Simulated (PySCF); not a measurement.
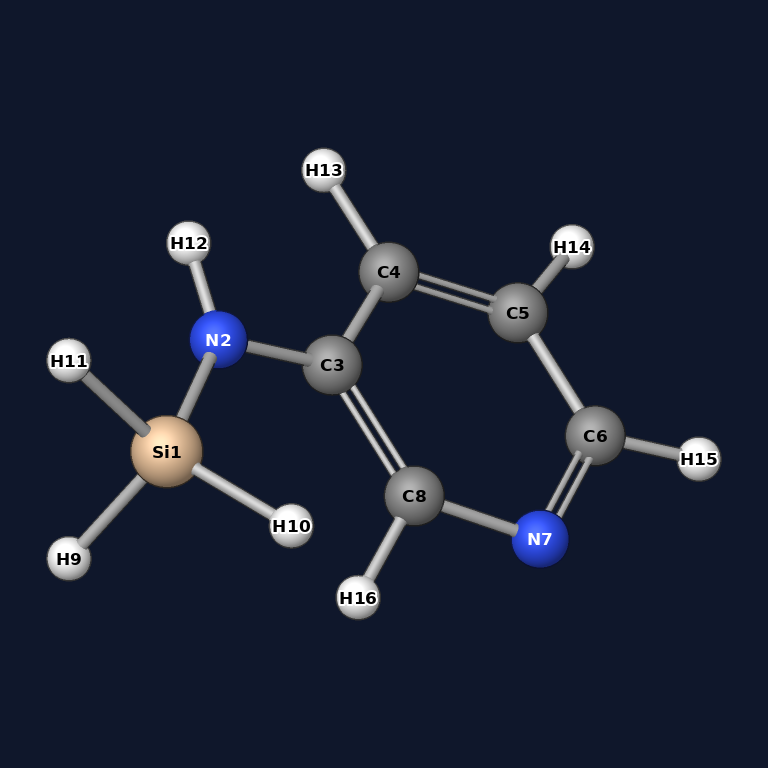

The questions are on isotropic NMR shieldings of the N atoms. Geometry: a frame of a GFN2-xTB molecular-dynamics simulation, not a minimum. Level of theory: GIAO PBE0/pcSseg-1 NMR shielding, non-relativistic, gas phase (PySCF 2.14.0).

Give the isotropic NMR shieldings of the N atoms atom by atom.

| atom | σ (ppm) |
| --- | --- |
| N2 | 213.0 |
| N7 | −102.1 |

Run time: the PBE0/pcSseg-1 NMR shielding run behind this (16 atoms in its input) took 65 s on one thread (processor not recorded).
